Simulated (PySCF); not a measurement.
**Run report: C₂H₃F₃ (charge +1), single-point calculation**

The run: single-point calculation of C₂H₃F₃, charge +1, multiplicity 2. Method and program: B3LYP/6-31G*, UKS (PySCF 2.14.0).

The geometry is that of the parent species in another charge or spin state. The geometry comes from this level: PBE0-D4/def2-TZVP.

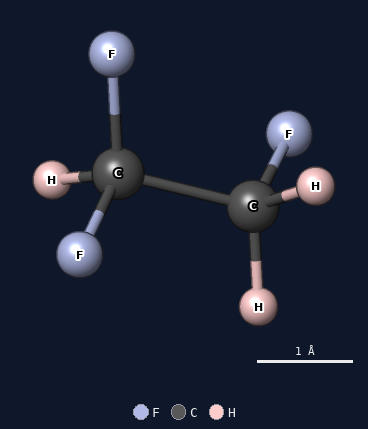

Figure 1. The input geometry (ball-and-stick view, seen at a tilt). Bond lengths as drawn: C–C 1.51 Å, C–F 1.35 to 1.37 Å and C–H 1.09 Å.

Input (calc.py):
```python
from pyscf import gto, dft

system = gto.M(
    atom='''
F   -1.142800  -0.681000   1.163100
C   -0.188200   0.195100   0.711800
C    0.172900  -0.152400  -0.711300
F    0.824200  -1.335800  -0.756500
F    1.011700   0.803600  -1.182200
H    0.701700   0.118900   1.342500
H   -0.588500   1.211500   0.747300
H   -0.698800  -0.217000  -1.370500
''',
    max_memory=1860,
    charge=1,
    spin=1,
    basis='6-31g*',
    verbose=3,
)

mf = dft.UKS(system)
mf.xc = 'b3lyp'
mf.grids.level = 5
mf.conv_tol = 1e-10
mf.kernel()
if not mf.converged:
    mf = mf.newton().run(mf.mo_coeff, mf.mo_occ)

energy = mf.e_tot
print('Final energy', energy)
```

Run on 1 thread of Arm Neoverse V1, 24 GiB of memory available, shared host.

Launch command:
```bash
OMP_NUM_THREADS=1 python calc.py
```

Output:
```
[file] SyntaxWarning: invalid escape sequence '\W'
  S = {(paw_set(r)[0], bool(re.search(r"spin_orbit\W+true|paw_fr", str((r.get("files") or {}).get("input") or "")) or re.search("(?i)spin.orbit\W+(value\W+)?(true|yes)|value\W+spin-orbit", json.dumps(r.get("inputs"), default=str)))) for r in records}

WARN: HOMO -0.351001516940924 >= LUMO -0.351001516940926

converged SCF energy = -377.079097528403  <S^2> = 0.75231574  2S+1 = 2.0023144
Final energy -377.0790975284033
```

Results in brief:

| quantity | value |
| --- | --- |
| outcome | converged |
| total energy | −377.079098 hartree |
| basis functions | 76 |
| ⟨S²⟩ | 0.752 |
| wall time | 43 s |
| peak memory | 0.41 GiB |

Further notes kept with the run: dipole of an ion depends on the origin.
